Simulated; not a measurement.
# C₂H₄···FH₂Si (doublet): what the fields show

Input

```
crystal:
  periodic: [false, false, false]
  atoms:
    - {symbol: H, position_ang: [-0.264361, 0.757872, 1.211817]}
    - {symbol: Si, position_ang: [2.056656, -1.236735, -0.053288]}
    - {symbol: F, position_ang: [1.029106, -1.250269, -1.286468]}
    - {symbol: C, position_ang: [-1.212898, 1.133210, 0.840394]}
    - {symbol: C, position_ang: [-1.668061, 0.803752, -0.357640]}
    - {symbol: H, position_ang: [2.203917, -2.637141, 0.431604]}
    - {symbol: H, position_ang: [3.350776, -0.688051, -0.545365]}
    - {symbol: H, position_ang: [-1.766675, 1.791152, 1.501656]}
    - {symbol: H, position_ang: [-1.112334, 0.145729, -1.016547]}
    - {symbol: H, position_ang: [-2.616227, 1.180482, -0.726264]}
basis:
  gaussian: {orbitals: def2-TZVPP}
magnetization: {spin_polarized: true, initial_magnetization: 1}
hamiltonian: {xc: pbe0, dispersion: d4}
output: {orbitals: {seedname: orbitals}}
```

Launched as:

```sh
dft run in.yaml --threads 8 --pin off --events-out ev --progress --plain --max-ram 19148MiB
```

The product side of a reaction path; geometry: PBE0-D4/def2-TZVP.

The calculation used UKS PBE0-D4/def2-TZVPP.

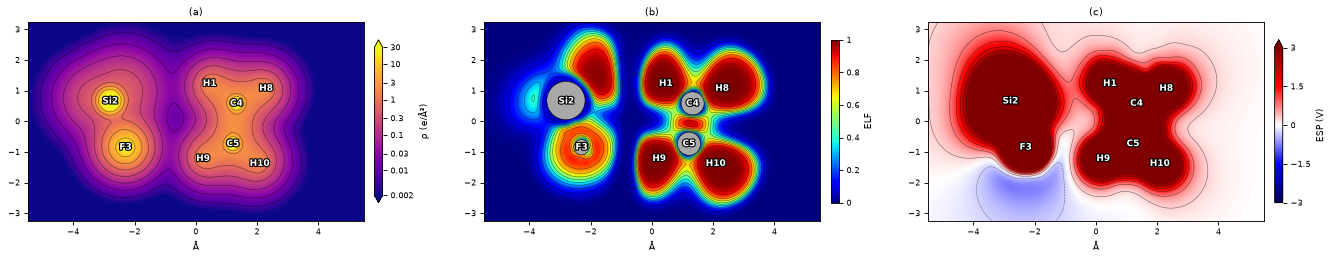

Figure 1. (a) electron density; (b) ELF; (c) molecular electrostatic potential on the plane of atoms C4, C5 and H9. Grey discs cover the atomic cores in the ELF map.

### Interpret the plot.

- Atoms in the plane: H, Si, F and C.
- F3···H9 (2.57 Å): the density falls to about 0.04 e/Å³ on the way; the ELF dips to about 0 between them; a weak contact between the two molecules.
- C–C (1.32 Å): ρ is about 2.4 e/Å³ halfway; the ELF peaks at about 0.95 between the atoms (a multiple bond).
- Si–F (1.61 Å): the density is about 1.2 e/Å³ at the midpoint; the ELF peaks at about 0.85 in the valence shell of F, 0.6 Å from its nucleus, and is about 0.55 at the midpoint.
- C–H (1.08 Å): the density is about 2.1 e/Å³ at the midpoint; the ELF climbs to about 1 towards the hydrogen, as it does in any bond to H (a covalent bond by its length).
- The ELF also peaks beside F3 and Si2, away from the bonds: non-bonding electrons, paired or unpaired.
- Outside the dense part of the complex the potential is most negative (−0.8 V) near F3.

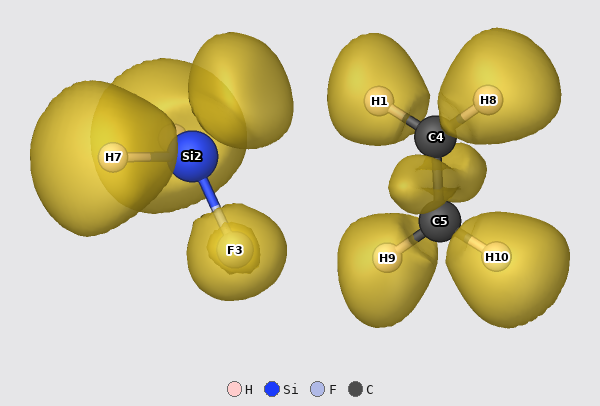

Figure 2. Isosurface of the electron localisation function at 0.75 (yellow), seen at a tilt. Core shells and regions of very low density are left out.

### Describe the localisation domains.

The surface consists of one region between bonded C–C atoms (shared pairs), six regions around hydrogen nuclei, one lobe on Si, pointing away from the bonds (non-bonding electrons) and one region wrapped around F (its lone pairs, merged into a ring or cap).

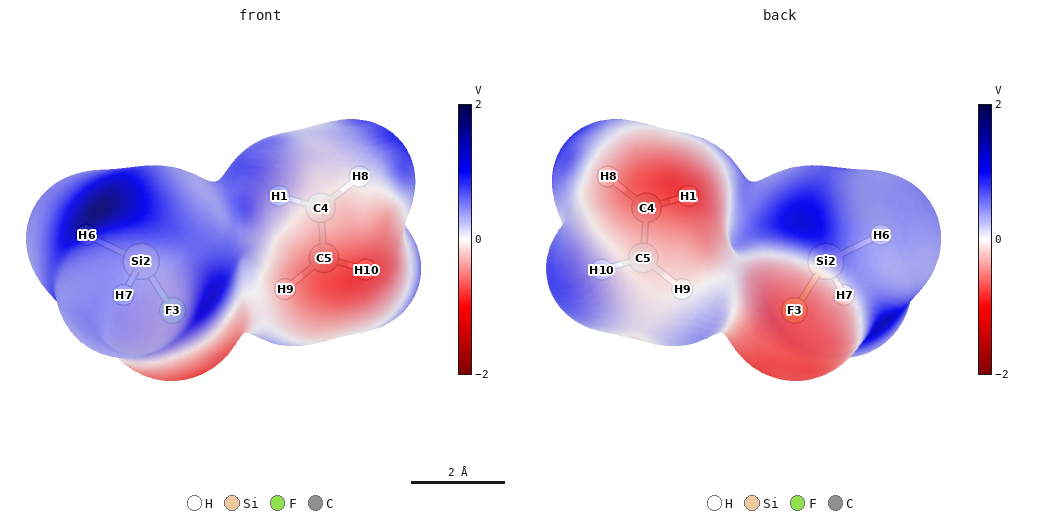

Figure 3. The electrostatic potential painted on the density surface at 0.002 e/bohr³, seen from the front and from behind; red is negative and blue positive.

### Describe the electrostatic potential map.

The most negative region (about −0.8 V) lies over the π face of C4 and C5, the most positive (about +1.7 V) over Si2.

Run time: the PBE0-D4/def2-TZVPP run behind this (10 atoms in its input) needed 0.9 s on 8 threads of AMD EPYC 9R45. The host was shared, and the program was a development build.
